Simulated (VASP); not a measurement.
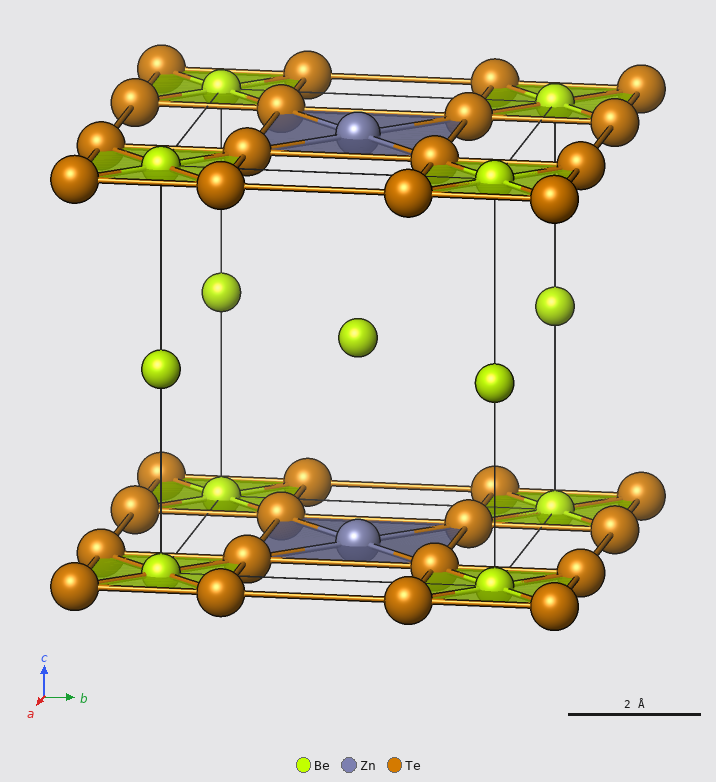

The structure as given in the input (polyhedral view of the cell of the calculation, seen slightly off an axis; polyhedra are completed across the faces of the cell).

## Geometry relaxation, with input and output: Be3ZnTe4 (part 1 of 6)

- system: Be3ZnTe4 (8 atoms in the cell)
- method: Kohn-Sham DFT of a periodic cell, PBE, VASP PAW PBE potentials, recommended, no spin polarisation (VASP 6.6.1)

The structure was built on a prototype by a generator; it need not be a known phase. The run did not end well.

## INCAR
```
SYSTEM = Be3ZnTe4
  PREC = Normal
  ENCUT = 520
  EDIFF = 1E-4
  ISMEAR = 0
  SIGMA = 0.15
  LREAL = .FALSE.
  LASPH = .TRUE.
  NELM = 60
  ALGO = Fast
  ISIF = 3
  LWAVE = .FALSE.
  LCHARG = .FALSE.
  GGA = PE
  IBRION = 2
  NSW = 24
  EDIFFG = -0.08
```

## KPOINTS
```
regular mesh
0
G
  3 3 2
  0 0 0
```

## POSCAR
```
Be3ZnTe4
1.0
    5.1627253900      0.0000000000      0.0000000000
    0.0000000000      5.1627253900      0.0000000000
    0.0000000000      0.0000000000      6.3727061300
Be Zn Te
3 1 4
Direct
    0.0000000000      0.0000000000      0.0000000000
    0.5000000000      0.5000000000      0.5000000000
    0.0000000000      0.0000000000      0.5000000000
    0.5000000000      0.5000000000      0.0000000000
    0.7810490600      0.7810490600      0.0000000000
    0.2189509400      0.2189509400      0.0000000000
    0.7810490600      0.2189509400      0.0000000000
    0.2189509400      0.7810490600      0.0000000000
```

Command:
```bash
cat potpaw_PBE.64/Be/POTCAR potpaw_PBE.64/Zn/POTCAR potpaw_PBE.64/Te/POTCAR > POTCAR
mpirun -np 4 vasp_std > vasp.out
```

## OSZICAR
```
N       E                     dE             d eps       ncg     rms          rms(c)
DAV:   1     0.325564433493E+03    0.32556E+03   -0.17853E+04   336   0.137E+03
DAV:   2     0.533594809417E+02   -0.27220E+03   -0.26390E+03   384   0.288E+02
DAV:   3     0.246829394114E+02   -0.28677E+02   -0.27997E+02   444   0.100E+02
DAV:   4     0.236011792911E+02   -0.10818E+01   -0.10565E+01   432   0.180E+01
DAV:   5     0.235664973292E+02   -0.34682E-01   -0.34574E-01   468   0.319E+00    0.623E+01
RMM:   6     0.312127713865E+02    0.76463E+01   -0.27032E+01   373   0.268E+01    0.327E+01
RMM:   7     0.315555305126E+02    0.34276E+00   -0.45953E+00   357   0.152E+01    0.119E+01
RMM:   8     0.315808909983E+02    0.25360E-01   -0.11163E+00   378   0.736E+00    0.389E+00
RMM:   9     0.315891739982E+02    0.82830E-02   -0.17018E-01   367   0.336E+00    0.204E+00
RMM:  10     0.315892138129E+02    0.39815E-04   -0.60754E-02   345   0.158E+00    0.373E-01
RMM:  11     0.315893397199E+02    0.12591E-03   -0.17431E-02   375   0.962E-01    0.276E-01
RMM:  12     0.315889489513E+02   -0.39077E-03   -0.57798E-03   400   0.449E-01    0.256E-01
RMM:  13     0.315887476157E+02   -0.20134E-03   -0.13152E-03   306   0.188E-01    0.429E-01
RMM:  14     0.315888972075E+02    0.14959E-03   -0.47304E-04   291   0.136E-01    0.278E-01
RMM:  15     0.315889351893E+02    0.37982E-04   -0.18739E-04   220   0.693E-02
   1 F= 0.31588935E+02 E0= 0.31610056E+02  d E =0.315889E+02
       N       E                     dE             d eps       ncg     rms          rms(c)
DAV:   1    -0.334654990267E+03   -0.36624E+03   -0.91447E+03   540   0.875E+02    0.498E+02
RMM:   2    -0.351491036292E+02    0.29951E+03   -0.57367E+02   440   0.114E+02    0.130E+02
RMM:   3     0.502074245387E+02    0.85357E+02   -0.35537E+02   449   0.859E+01    0.923E+01
RMM:   4     0.570347037947E+02    0.68273E+01   -0.10381E+02   454   0.419E+01    0.827E+01
RMM:   5     0.602029982683E+02    0.31683E+01   -0.32963E+01   452   0.194E+01    0.581E+01
RMM:   6     0.694035150258E+02    0.92005E+01   -0.14175E+01   405   0.148E+01    0.216E+01
RMM:   7     0.700390609876E+02    0.63555E+00    0.20233E+00   415   0.138E+01    0.382E+01
RMM:   8     0.690217980177E+02   -0.10173E+01   -0.54989E+00   458   0.724E+00    0.268E+01
RMM:   9     0.689121875568E+02   -0.10961E+00   -0.61185E-01   459   0.471E+00    0.255E+01
RMM:  10     0.688084710994E+02   -0.10372E+00   -0.14447E+00   412   0.382E+00    0.264E+01
RMM:  11     0.685654026093E+02   -0.24307E+00   -0.11266E+00   464   0.697E+00    0.230E+01
RMM:  12     0.680871197878E+02   -0.47828E+00   -0.16568E+00   412   0.428E+00    0.858E+00
RMM:  13     0.681540422348E+02    0.66922E-01   -0.36740E-01   407   0.340E+00    0.972E+00
RMM:  14     0.680552793457E+02   -0.98763E-01   -0.12449E+00   405   0.383E+00    0.847E+00
RMM:  15     0.678727713617E+02   -0.18251E+00   -0.15774E+00   433   0.271E+00    0.882E+00
RMM:  16     0.675970331613E+02   -0.27574E+00   -0.26620E+00   433   0.240E+00    0.797E+00
RMM:  17     0.674658735332E+02   -0.13116E+00   -0.12382E+00   418   0.220E+00    0.986E+00
RMM:  18     0.673912600481E+02   -0.74613E-01   -0.85132E-01   419   0.213E+00    0.103E+01
RMM:  19     0.673093363806E+02   -0.81924E-01   -0.66285E-01   415   0.190E+00    0.978E+00
RMM:  20     0.672783427604E+02   -0.30994E-01   -0.58681E-01   418   0.193E+00    0.608E+00
RMM:  21     0.672353225004E+02   -0.43020E-01   -0.41961E-01   535   0.258E+00    0.760E+00
RMM:  22     0.671925896062E+02   -0.42733E-01   -0.63257E-01   451   0.189E+00    0.436E+00
RMM:  23     0.671535935047E+02   -0.38996E-01   -0.36812E-01   431   0.164E+00    0.358E+00
RMM:  24     0.670962507872E+02   -0.57343E-01   -0.55473E-01   400   0.146E+00    0.273E+00
RMM:  25     0.670606888313E+02   -0.35562E-01   -0.36422E-01   352   0.139E+00    0.267E+00
RMM:  26     0.670249639884E+02   -0.35725E-01   -0.38673E-01   424   0.140E+00    0.212E+00
RMM:  27     0.670212008582E+02   -0.37631E-02   -0.12558E-01   494   0.147E+00    0.227E+00
RMM:  28     0.669994441429E+02   -0.21757E-01   -0.23682E-01   438   0.125E+00    0.203E+00
RMM:  29     0.669839776843E+02   -0.15466E-01   -0.16161E-01   402   0.118E+00    0.198E+00
RMM:  30     0.669551966618E+02   -0.28781E-01   -0.28174E-01   341   0.112E+00    0.166E+00
RMM:  31     0.669292178132E+02   -0.25979E-01   -0.24196E-01   342   0.109E+00    0.115E+00
RMM:  32     0.669091784544E+02   -0.20039E-01   -0.19489E-01   342   0.105E+00    0.116E+00
RMM:  33     0.668996176864E+02   -0.95608E-02   -0.93310E-02   375   0.108E+00    0.146E+00
RMM:  34     0.668740845643E+02   -0.25533E-01   -0.23171E-01   342   0.104E+00    0.947E-01
RMM:  35     0.668592151303E+02   -0.14869E-01   -0.10358E-01   397   0.107E+00    0.450E-01
RMM:  36     0.668458433091E+02   -0.13372E-01   -0.11222E-01   420   0.106E+00    0.544E-01
RMM:  37     0.668394094503E+02   -0.64339E-02   -0.74919E-02   340   0.965E-01    0.493E-01
RMM:  38     0.668309853798E+02   -0.84241E-02   -0.92873E-02   342   0.940E-01    0.510E-01
RMM:  39     0.668250342091E+02   -0.59512E-02   -0.73473E-02   285   0.912E-01    0.598E-01
RMM:  40     0.668178445638E+02   -0.71896E-02   -0.80254E-02   267   0.891E-01    0.676E-01
RMM:  41     0.668120032145E+02   -0.58413E-02   -0.67598E-02   276   0.872E-01    0.773E-01
RMM:  42     0.668060376168E+02   -0.59656E-02   -0.69951E-02   262   0.853E-01    0.894E-01
RMM:  43     0.668008118987E+02   -0.52257E-02   -0.61812E-02   276   0.835E-01    0.986E-01
RMM:  44     0.667955265745E+02   -0.52853E-02   -0.61857E-02   247   0.816E-01    0.108E+00
RMM:  45     0.667907738442E+02   -0.47527E-02   -0.56245E-02   248   0.799E-01    0.118E+00
RMM:  46     0.667861879125E+02   -0.45859E-02   -0.54836E-02   245   0.782E-01    0.126E+00
RMM:  47     0.667829656492E+02   -0.32223E-02   -0.51511E-02   330   0.800E-01    0.123E+00
RMM:  48     0.667784735048E+02   -0.44921E-02   -0.50007E-02   327   0.756E-01    0.126E+00
RMM:  49     0.667754671517E+02   -0.30064E-02   -0.50570E-02   329   0.744E-01    0.156E+00
RMM:  50     0.667724660026E+02   -0.30011E-02   -0.51232E-02   350   0.760E-01    0.204E+00
RMM:  51     0.667687363078E+02   -0.37297E-02   -0.52214E-02   351   0.743E-01    0.232E+00
RMM:  52     0.667608878343E+02   -0.78485E-02   -0.82173E-02   380   0.753E-01    0.303E+00
RMM:  53     0.667579117063E+02   -0.29761E-02   -0.41909E-02   349   0.718E-01    0.264E+00
RMM:  54     0.667555242741E+02   -0.23874E-02   -0.36096E-02   340   0.685E-01    0.233E+00
RMM:  55     0.667522038223E+02   -0.33205E-02   -0.40570E-02   328   0.665E-01    0.237E+00
RMM:  56     0.667497052525E+02   -0.24986E-02   -0.32695E-02   336   0.653E-01    0.231E+00
RMM:  57     0.667452821582E+02   -0.44231E-02   -0.41829E-02   349   0.675E-01    0.243E+00
RMM:  58     0.667436148811E+02   -0.16673E-02   -0.25132E-02   326   0.637E-01    0.243E+00
RMM:  59     0.667406744575E+02   -0.29404E-02   -0.36526E-02   283   0.617E-01    0.246E+00
RMM:  60     0.667395511100E+02   -0.11233E-02   -0.23850E-02   293   0.603E-01
   2 F= 0.66739551E+02 E0= 0.66816599E+02  d E =0.351506E+02
       N       E                     dE             d eps       ncg     rms          rms(c)
DAV:   1     0.416868918986E+02   -0.25054E+02   -0.24210E+02   500   0.210E+01    0.237E+01
RMM:   2     0.428587123980E+02    0.11718E+01   -0.58532E+01   347   0.169E+01    0.179E+01
RMM:   3     0.456601106558E+02    0.28014E+01   -0.89353E+00   346   0.846E+00    0.134E+01
RMM:   4     0.464810691655E+02    0.82096E+00   -0.19509E+00   358   0.537E+00    0.113E+01
RMM:   5     0.464808476109E+02   -0.22155E-03   -0.74168E-01   376   0.244E+00    0.522E+00
RMM:   6     0.463827604305E+02   -0.98087E-01   -0.15896E-01   368   0.164E+00    0.279E+00
RMM:   7     0.464879572515E+02    0.10520E+00   -0.13907E-01   369   0.101E+00    0.602E-01
RMM:   8     0.464677126126E+02   -0.20245E-01   -0.57394E-02   377   0.683E-01    0.582E-01
RMM:   9     0.464458795281E+02   -0.21833E-01   -0.37556E-02   367   0.408E-01    0.659E-01
RMM:  10     0.464427456341E+02   -0.31339E-02   -0.14665E-03   349   0.228E-01    0.401E-01
RMM:  11     0.464418598084E+02   -0.88583E-03   -0.15850E-02   337   0.223E-01    0.270E-01
RMM:  12     0.464477960097E+02    0.59362E-02    0.31756E-03   325   0.144E-01    0.289E-01
RMM:  13     0.464483938363E+02    0.59783E-03   -0.86786E-03   309   0.984E-02    0.282E-01
RMM:  14     0.464497622358E+02    0.13684E-02    0.17030E-03   258   0.747E-02    0.293E-01
RMM:  15     0.464564495828E+02    0.66873E-02   -0.67263E-03   335   0.121E-01    0.302E-01
RMM:  16     0.464570409955E+02    0.59141E-03    0.25200E-03   236   0.669E-02    0.287E-01
RMM:  17     0.464584893284E+02    0.14483E-02   -0.43953E-03   225   0.667E-02    0.260E-01
RMM:  18     0.464645141027E+02    0.60248E-02   -0.24060E-03   333   0.115E-01    0.161E-01
RMM:  19     0.464661576948E+02    0.16436E-02   -0.30712E-03   324   0.960E-02    0.730E-02
RMM:  20     0.464662450579E+02    0.87363E-04    0.92300E-04   274   0.797E-02
   3 F= 0.46466245E+02 E0= 0.46570294E+02  d E =0.148773E+02
       N       E                     dE             d eps       ncg     rms          rms(c)
DAV:   1     0.177120591648E+03    0.13065E+03   -0.26295E+03   368   0.277E+02    0.688E+01
RMM:   2     0.232317938792E+03    0.55197E+02   -0.27845E+02   351   0.682E+01    0.595E+01
RMM:   3     0.243171773087E+03    0.10854E+02   -0.81035E+01   371   0.326E+01    0.634E+01
RMM:   4     0.251136432403E+03    0.79647E+01   -0.27554E+01   377   0.152E+01    0.432E+01
RMM:   5     0.254695183936E+03    0.35588E+01   -0.80656E+01   439   0.226E+01    0.560E+01
RMM:   6     0.269869429997E+03    0.15174E+02   -0.40631E+01   374   0.141E+01    0.238E+01
RMM:   7     0.269269544747E+03   -0.59989E+00   -0.48445E+00   371   0.616E+00    0.181E+01
RMM:   8     0.268639834741E+03   -0.62971E+00   -0.30110E+00   362   0.346E+00    0.100E+01
RMM:   9     0.268903499515E+03    0.26366E+00   -0.31120E-01   346   0.177E+00    0.774E+00
RMM:  10     0.269183068315E+03    0.27957E+00   -0.15748E+00   384   0.273E+00    0.604E+00
RMM:  11     0.269384952643E+03    0.20188E+00   -0.18636E-01   355   0.129E+00    0.521E+00
RMM:  12     0.269369477600E+03   -0.15475E-01   -0.72134E-02   359   0.643E-01    0.373E+00
RMM:  13     0.269366101247E+03   -0.33764E-02   -0.26863E-01   385   0.968E-01    0.355E+00
RMM:  14     0.269428028951E+03    0.61928E-01   -0.42776E-01   446   0.137E+00    0.436E+00
RMM:  15     0.269430986485E+03    0.29575E-02   -0.45267E-02   358   0.604E-01    0.262E+00
RMM:  16     0.269415621673E+03   -0.15365E-01   -0.25959E-02   370   0.398E-01    0.580E-01
RMM:  17     0.269394742752E+03   -0.20879E-01   -0.88597E-02   388   0.574E-01    0.196E+00
RMM:  18     0.269393424545E+03   -0.13182E-02   -0.63680E-03   356   0.249E-01    0.686E-01
RMM:  19     0.269385233315E+03   -0.81912E-02   -0.61705E-03   359   0.181E-01    0.594E-01
RMM:  20     0.269379404260E+03   -0.58291E-02   -0.72543E-03   352   0.152E-01    0.465E-01
RMM:  21     0.269377754324E+03   -0.16499E-02   -0.32523E-03   306   0.790E-02    0.135E-01
RMM:  22     0.269375473105E+03   -0.22812E-02   -0.36563E-03   322   0.858E-02    0.859E-02
RMM:  23     0.269374739969E+03   -0.73314E-03   -0.24340E-03   250   0.499E-02    0.102E-01
RMM:  24     0.269374400749E+03   -0.33922E-03   -0.20084E-03   238   0.414E-02    0.510E-02
RMM:  25     0.269374194562E+03   -0.20619E-03   -0.16584E-03   200   0.267E-02    0.163E-02
RMM:  26     0.269374035576E+03   -0.15899E-03   -0.13999E-03   154   0.202E-02    0.114E-02
RMM:  27     0.269373883976E+03   -0.15160E-03   -0.13327E-03   167   0.222E-02    0.123E-02
RMM:  28     0.269373755029E+03   -0.12895E-03   -0.11960E-03   127   0.175E-02    0.905E-03
RMM:  29     0.269373635949E+03   -0.11908E-03   -0.11082E-03   110   0.160E-02    0.726E-03
RMM:  30     0.269373527870E+03   -0.10808E-03   -0.10037E-03   111   0.156E-02    0.577E-03
RMM:  31     0.269373424468E+03   -0.10340E-03   -0.96577E-04   108   0.153E-02    0.483E-03
RMM:  32     0.269373329129E+03   -0.95338E-04   -0.88880E-04   102   0.150E-02
   4 F= 0.26937333E+03 E0= 0.26955818E+03  d E =0.222907E+03
       N       E                     dE             d eps       ncg     rms          rms(c)
DAV:   1    -0.507780118279E+02   -0.32015E+03   -0.27127E+03   360   0.200E+02    0.185E+02
RMM:   2     0.218667255317E+02    0.72645E+02   -0.15985E+02   350   0.502E+01    0.506E+01
RMM:   3     0.350944845895E+02    0.13228E+02   -0.67583E+01   349   0.363E+01    0.384E+01
RMM:   4     0.365658454344E+02    0.14714E+01   -0.10136E+01   348   0.145E+01    0.242E+01
RMM:   5     0.375722824866E+02    0.10064E+01   -0.60528E+00   354   0.907E+00    0.110E+01
RMM:   6     0.387665378417E+02    0.11943E+01   -0.39477E+00   359   0.929E+00    0.279E+00
RMM:   7     0.379851449085E+02   -0.78139E+00   -0.49995E-01   365   0.368E+00    0.237E+00
RMM:   8     0.386862682815E+02    0.70112E+00   -0.34871E-01   375   0.257E+00    0.344E+00
RMM:   9     0.387415888114E+02    0.55321E-01    0.17420E-02   416   0.114E+00    0.362E+00
RMM:  10     0.387233940990E+02   -0.18195E-01   -0.47838E-03   397   0.548E-01    0.309E+00
RMM:  11     0.385723503981E+02   -0.15104E+00   -0.74251E-02   382   0.112E+00    0.179E+00
RMM:  12     0.386637831324E+02    0.91433E-01   -0.22583E-01   431   0.148E+00    0.492E+00
RMM:  13     0.387468804562E+02    0.83097E-01   -0.15199E-02   379   0.630E-01    0.296E+00
RMM:  14     0.387461023070E+02   -0.77815E-03    0.23131E-03   398   0.272E-01    0.287E+00
RMM:  15     0.387412355774E+02   -0.48667E-02   -0.39661E-03   351   0.253E-01    0.232E+00
RMM:  16     0.387426993261E+02    0.14637E-02   -0.56320E-02   472   0.879E-01    0.642E-01
RMM:  17     0.387420984563E+02   -0.60087E-03    0.35627E-03   391   0.207E-01    0.859E-01
RMM:  18     0.387437773171E+02    0.16789E-02   -0.36619E-04   289   0.117E-01    0.909E-01
RMM:  19     0.387417086402E+02   -0.20687E-02    0.72134E-04   340   0.131E-01    0.668E-01
RMM:  20     0.387401409539E+02   -0.15677E-02   -0.28362E-03   319   0.145E-01    0.496E-01
RMM:  21     0.387403239536E+02    0.18300E-03    0.10081E-03   405   0.186E-01    0.156E-01
RMM:  22     0.387399722950E+02   -0.35166E-03   -0.26698E-03   397   0.165E-01    0.132E-01
RMM:  23     0.387401051252E+02    0.13283E-03    0.14578E-03   281   0.683E-02    0.696E-02
RMM:  24     0.387400115525E+02   -0.93573E-04   -0.72109E-04   277   0.610E-02
   5 F= 0.38740012E+02 E0= 0.38796484E+02  d E =-.772623E+01
       N       E                     dE             d eps       ncg     rms          rms(c)
DAV:   1     0.241770232728E+02   -0.14563E+02   -0.81869E+01   476   0.273E+01    0.285E+01
RMM:   2     0.247445229959E+02    0.56750E+00   -0.10237E+01   340   0.824E+00    0.916E+00
RMM:   3     0.252359691197E+02    0.49145E+00   -0.23597E+00   346   0.392E+00    0.638E+00
RMM:   4     0.253245880569E+02    0.88619E-01   -0.30607E-01   344   0.190E+00    0.491E+00
RMM:   5     0.253378601760E+02    0.13272E-01   -0.11051E-01   341   0.129E+00    0.302E+00
RMM:   6     0.254041556062E+02    0.66295E-01   -0.16883E-01   351   0.111E+00    0.185E+00
RMM:   7     0.254451107883E+02    0.40955E-01   -0.25509E-02   343   0.574E-01    0.123E+00
RMM:   8     0.254662660007E+02    0.21155E-01   -0.91620E-03   337   0.380E-01    0.395E-01
RMM:   9     0.254641859158E+02   -0.20801E-02   -0.19568E-03   339   0.178E-01    0.304E-01
RMM:  10     0.254604224859E+02   -0.37634E-02   -0.21332E-03   304   0.160E-01    0.164E-01
RMM:  11     0.254571218570E+02   -0.33006E-02   -0.17720E-03   302   0.130E-01    0.120E-01
RMM:  12     0.254566552592E+02   -0.46660E-03   -0.18215E-04   219   0.591E-02    0.974E-02
RMM:  13     0.254550909262E+02   -0.15643E-02   -0.89062E-04   280   0.747E-02    0.278E-02
RMM:  14     0.254549267105E+02   -0.16422E-03   -0.68047E-05   192   0.289E-02    0.139E-02
RMM:  15     0.254548367470E+02   -0.89963E-04   -0.33571E-05   154   0.184E-02
   6 F= 0.25454837E+02 E0= 0.25556983E+02  d E =-.210114E+02
       N       E                     dE             d eps       ncg     rms          rms(c)
DAV:   1     0.239107968081E+02   -0.15441E+01   -0.98072E+00   408   0.125E+01    0.757E+00
RMM:   2     0.235336369934E+02   -0.37716E+00   -0.18914E+00   340   0.335E+00    0.396E+00
RMM:   3     0.239805331289E+02    0.44690E+00   -0.54724E-01   339   0.138E+00    0.234E+00
RMM:   4     0.239860294153E+02    0.54963E-02   -0.56586E-02   356   0.655E-01    0.149E+00
RMM:   5     0.239487457342E+02   -0.37284E-01   -0.38213E-02   340   0.553E-01    0.129E+00
RMM:   6     0.239882588418E+02    0.39513E-01   -0.11409E-02   343   0.353E-01    0.613E-01
RMM:   7     0.239792626806E+02   -0.89962E-02   -0.76563E-03   337   0.249E-01    0.810E-01
RMM:   8     0.239909271845E+02    0.11665E-01   -0.14527E-03   308   0.146E-01    0.472E-01
RMM:   9     0.239896267585E+02   -0.13004E-02   -0.17535E-03   313   0.125E-01    0.336E-01
RMM:  10     0.239933567747E+02    0.37300E-02   -0.98281E-04   290   0.793E-02    0.842E-02
RMM:  11     0.239926857459E+02   -0.67103E-03   -0.31553E-04   239   0.532E-02    0.897E-02
RMM:  12     0.239924791690E+02   -0.20658E-03   -0.12230E-04   209   0.360E-02    0.313E-02
RMM:  13     0.239923934677E+02   -0.85701E-04   -0.55618E-05   160   0.211E-02
   7 F= 0.23992393E+02 E0= 0.24115959E+02  d E =-.224739E+02
       N       E                     dE             d eps       ncg     rms          rms(c)
DAV:   1     0.232647196281E+02   -0.72776E+00   -0.18737E-01   388   0.264E+00    0.160E+00
RMM:   2     0.232147338813E+02   -0.49986E-01   -0.44511E-01   337   0.814E-01    0.105E+00
RMM:   3     0.232147250824E+02   -0.87989E-05   -0.91120E-02   341   0.382E-01    0.888E-01
RMM:   4     0.232215684270E+02    0.68433E-02   -0.27236E-03   342   0.184E-01    0.595E-01
RMM:   5     0.232205637826E+02   -0.10046E-02   -0.12098E-03   320   0.127E-01    0.231E-01
RMM:   6     0.232211931674E+02    0.62938E-03   -0.13120E-03   304   0.107E-01    0.110E-01
RMM:   7     0.232212129650E+02    0.19798E-04   -0.14512E-04   206   0.552E-02
   8 F= 0.23221213E+02 E0= 0.23358681E+02  d E =-.232450E+02
       N       E                     dE             d eps       ncg     rms          rms(c)
DAV:   1     0.325717410454E+01   -0.19964E+02   -0.32518E+02   336   0.102E+02    0.508E+01
RMM:   2     0.965290764870E+01    0.63957E+01   -0.23342E+01   342   0.241E+01    0.301E+01
RMM:   3     0.116645605640E+02    0.20117E+01   -0.55697E+00   336   0.101E+01    0.222E+01
```

The PBE cell relaxation behind this (8 atoms in its input) lasted 2.2 min of wall time on 4 MPI ranks of AMD EPYC 9R14 (Zen 4). The host was shared, so the time is rough.
